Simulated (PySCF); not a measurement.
**P2H5F: geometry relaxation**

The run: geometry relaxation of P2H5F. Method and program: PBE0-D3(BJ)/def2-TZVPD geometry optimisation, gas phase (PySCF 2.14.0).

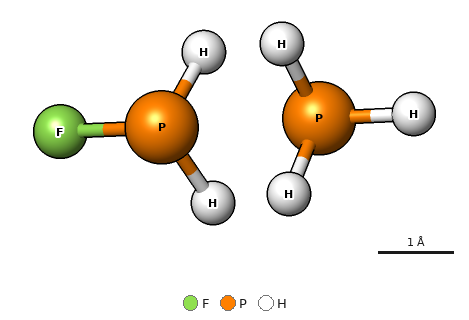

**Figure 1.** The input geometry (ball-and-stick view, seen at a tilt).

## The input
```
{"job": {"xc": "PBE0", "basis": "def2-TZVPD", "d3": "d3bj", "grid": 2, "kind": "geom", "shake": 0.01}, "charge": 0, "multiplicity": 1, "parts": [{"atoms": "0-3", "charge": 0, "multiplicity": 1}, {"atoms": "4-7", "charge": 0, "multiplicity": 1}]}
F      1.343272    -0.034958     0.265498
P     -0.331924    -0.003713     0.399293
H     -0.493919     1.025521    -0.544182
H     -0.453739    -0.993763    -0.568546
P     -2.912389     0.011743     0.561234
H     -2.976186     1.017992     1.529139
H     -4.277336     0.027282     0.368700
H     -2.969807    -0.989301     1.506184
```

The first line tells a small driver script what to run in PySCF; the rest is the geometry in Å.

Launched with:
```bash
OMP_NUM_THREADS=1 python <driver script> task.json out
```

## Output
```
step   0  E = -785.25341193  max force = 0.034550
step   1  E = -785.26037558  max force = 0.002597
step   2  E = -785.26058074  max force = 0.001079
step   3  E = -785.26076594  max force = 0.001309
step   4  E = -785.26095507  max force = 0.001328
step   5  E = -785.26105865  max force = 0.000821
step   6  E = -785.26108580  max force = 0.000235
step   7  E = -785.26109346  max force = 0.000329
optimisation converged
```

## Trajectory as extended XYZ (Å, eV, eV/Å), 8 frames, from step=0 to step=7
```
8
Properties=species:S:1:pos:R:3:forces:R:3 step=0 energy=-21367.83372
F     1.3433   -0.0350    0.2655   -0.8172   0.1352   0.4081
P    -0.3319   -0.0037    0.3993    1.7766   0.1246  -0.1771
H    -0.4939    1.0255   -0.5442   -0.1449   0.3004  -0.1005
H    -0.4537   -0.9938   -0.5685   -0.4253  -0.5337  -0.3359
P    -2.9124    0.0117    0.5612    0.5887   0.3504   0.0356
H    -2.9762    1.0180    1.5291    0.0811   0.3802   0.1774
H    -4.2773    0.0273    0.3687   -1.0415  -0.0276  -0.5031
H    -2.9698   -0.9893    1.5062   -0.0176  -0.7295   0.4956
8
Properties=species:S:1:pos:R:3:forces:R:3 step=1 energy=-21368.02321
F     1.4085    0.0018    0.2442    0.1336  -0.0128  -0.0377
P    -0.2083   -0.0066    0.3402   -0.0266   0.0217  -0.0463
H    -0.4503    1.0495   -0.5838   -0.0209  -0.0537   0.0357
H    -0.4472   -1.0241   -0.6278   -0.0226   0.0576   0.0429
P    -2.9527    0.0103    0.6367   -0.0669   0.0026   0.1239
H    -3.0362    1.0472    1.5972    0.0002  -0.0126  -0.0381
H    -4.3425    0.0200    0.3267    0.0205  -0.0051  -0.0522
H    -3.0437   -1.0373    1.5838   -0.0172   0.0023  -0.0281
8
Properties=species:S:1:pos:R:3:forces:R:3 step=2 energy=-21368.02879
F     1.4359   -0.0026    0.2179    0.0142   0.0035  -0.0555
P    -0.1814   -0.0012    0.3443   -0.0232  -0.0171   0.0262
H    -0.4479    1.0486   -0.5764    0.0139   0.0022   0.0009
H    -0.4516   -1.0137   -0.6174    0.0126   0.0111   0.0152
P    -2.9632    0.0065    0.6483    0.0143   0.0079   0.0171
H    -3.0518    1.0480    1.6006   -0.0313  -0.0063   0.0068
H    -4.3461    0.0184    0.3107    0.0321  -0.0012  -0.0214
H    -3.0661   -1.0433    1.5894   -0.0327   0.0000   0.0107
8
Properties=species:S:1:pos:R:3:forces:R:3 step=3 energy=-21368.03383
F     1.4599   -0.0044    0.1683   -0.0190   0.0067  -0.0209
P    -0.1540    0.0013    0.3503    0.0174  -0.0102   0.0269
H    -0.4433    1.0470   -0.5661   -0.0060   0.0368  -0.0055
H    -0.4526   -1.0066   -0.6041   -0.0061  -0.0401  -0.0078
P    -2.9634    0.0048    0.6707    0.0525  -0.0027  -0.0673
H    -3.0847    1.0482    1.6146   -0.0378   0.0104   0.0473
H    -4.3311    0.0175    0.2803    0.0264   0.0036  -0.0126
H    -3.1031   -1.0470    1.6033   -0.0274  -0.0046   0.0400
8
Properties=species:S:1:pos:R:3:forces:R:3 step=4 energy=-21368.03897
F     1.4883   -0.0043    0.0945   -0.0683   0.0059  -0.0098
P    -0.1171    0.0016    0.3548    0.0407   0.0050   0.0379
H    -0.4482    1.0484   -0.5471   -0.0031   0.0201  -0.0067
H    -0.4601   -1.0076   -0.5826   -0.0040  -0.0383  -0.0225
P    -2.9514    0.0048    0.7043    0.0560  -0.0072  -0.0642
H    -3.1376    1.0464    1.6401   -0.0247   0.0149   0.0435
H    -4.2899    0.0180    0.2272    0.0149   0.0048  -0.0117
H    -3.1563   -1.0467    1.6261   -0.0115  -0.0051   0.0335
8
Properties=species:S:1:pos:R:3:forces:R:3 step=5 energy=-21368.04179
F     1.4997   -0.0024    0.0238   -0.0422   0.0037   0.0093
P    -0.0912    0.0007    0.3612    0.0265   0.0005  -0.0073
H    -0.4607    1.0472   -0.5268   -0.0097   0.0100   0.0007
H    -0.4709   -1.0109   -0.5613   -0.0107  -0.0180  -0.0055
P    -2.9314    0.0062    0.7365    0.0207  -0.0019  -0.0069
H    -3.1829    1.0445    1.6634   -0.0027   0.0044   0.0108
H    -4.2361    0.0200    0.1751    0.0142   0.0021  -0.0078
H    -3.1987   -1.0444    1.6454    0.0038  -0.0009   0.0068
8
Properties=species:S:1:pos:R:3:forces:R:3 step=6 energy=-21368.04253
F     1.4968   -0.0005   -0.0078   -0.0121  -0.0007   0.0002
P    -0.0864   -0.0005    0.3614    0.0011   0.0021   0.0065
H    -0.4745    1.0469   -0.5180   -0.0065   0.0002  -0.0015
H    -0.4828   -1.0147   -0.5524   -0.0066  -0.0016  -0.0026
P    -2.9146    0.0075    0.7549   -0.0065  -0.0013   0.0048
H    -3.1990    1.0444    1.6748    0.0095   0.0003  -0.0013
H    -4.1996    0.0214    0.1501    0.0104   0.0003  -0.0034
H    -3.2121   -1.0437    1.6543    0.0107   0.0007  -0.0027
8
Properties=species:S:1:pos:R:3:forces:R:3 step=7 energy=-21368.04274
F     1.4887   -0.0003   -0.0107    0.0122  -0.0007  -0.0038
P    -0.0931   -0.0006    0.3624   -0.0169  -0.0008  -0.0025
H    -0.4835    1.0467   -0.5164   -0.0025  -0.0013   0.0019
H    -0.4914   -1.0153   -0.5507   -0.0029   0.0036   0.0045
P    -2.9061    0.0078    0.7566   -0.0121   0.0009   0.0107
H    -3.1933    1.0447    1.6758    0.0093  -0.0017  -0.0053
H    -4.1880    0.0217    0.1456    0.0046  -0.0005  -0.0007
H    -3.2054   -1.0439    1.6547    0.0083   0.0005  -0.0049
```

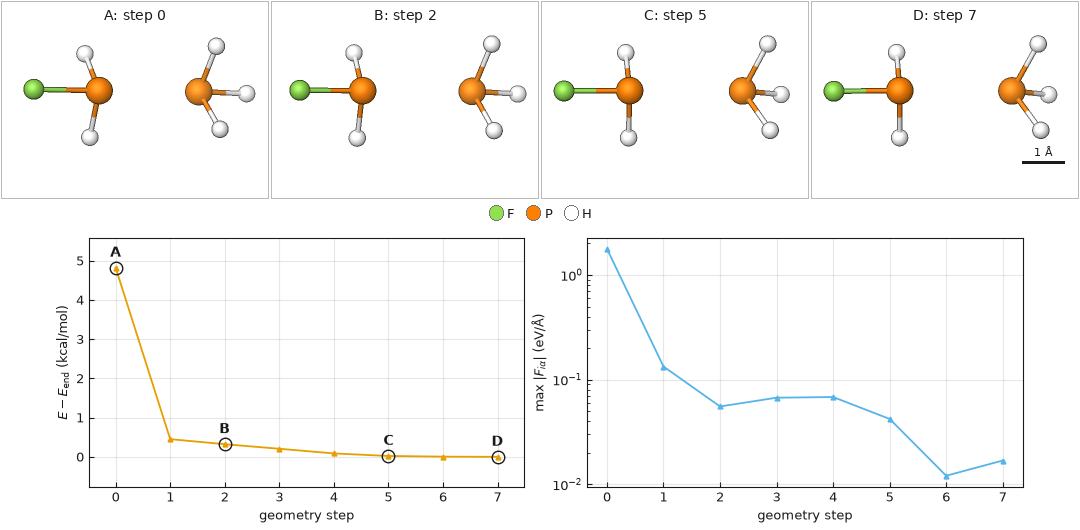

**Figure 2.** Frames of the relaxation (ball-and-stick view, seen at a tilt) above the curves, on which the letters mark them (steps are counted from 0).

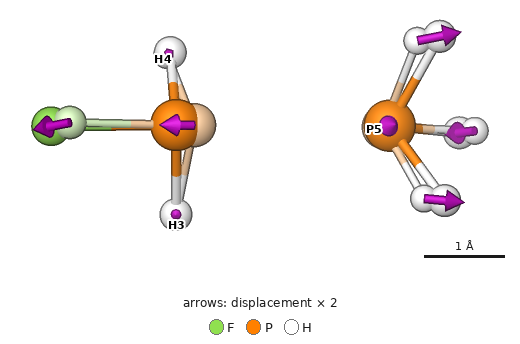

**Figure 3.** Start (faint) and end (solid) with the displacements as pink arrows, magnified 2 times (ball-and-stick view, seen at a tilt). The two geometries are laid on each other by the best rigid fit. The energy falls by 4.82 kcal/mol in 7 geometry steps. Largest force component: 1.8 eV/Å at the start, 0.017 eV/Å at the end. The largest move after the best rigid fit is that of H8, 0.29 Å. By element the largest moves are H 0.29 Å, F 0.28 Å, P 0.24 Å. Among the contacts that change: F1–P2 1.681 → 1.625 Å, P5–H7 1.379 → 1.420 Å, P2–H4 1.390 → 1.422 Å, P5–H6 1.398 → 1.415 Å. Among the angles that change: F1–P2–H4 91.1° → 97.2°, F1–P2–H3 94.3° → 97.2°, H6–P5–H7 92.5° → 95.1°. (Atoms are counted from 1 in the order of the input.)

## Key numbers

```json
{"quantity": "outcome", "value": "converged"}
{"quantity": "total energy", "value": "−785.261093 hartree"}
{"quantity": "dipole moment", "value": "2.99 D"}
{"quantity": "point group", "value": "Cs"}
{"quantity": "hardware", "value": "1 CPU thread, shared host"}
{"quantity": "wall time", "value": "58 s"}
{"quantity": "peak memory", "value": "0.64 GiB"}
```

Hardware used: one thread of Arm Neoverse V2. The machine was shared with other jobs.
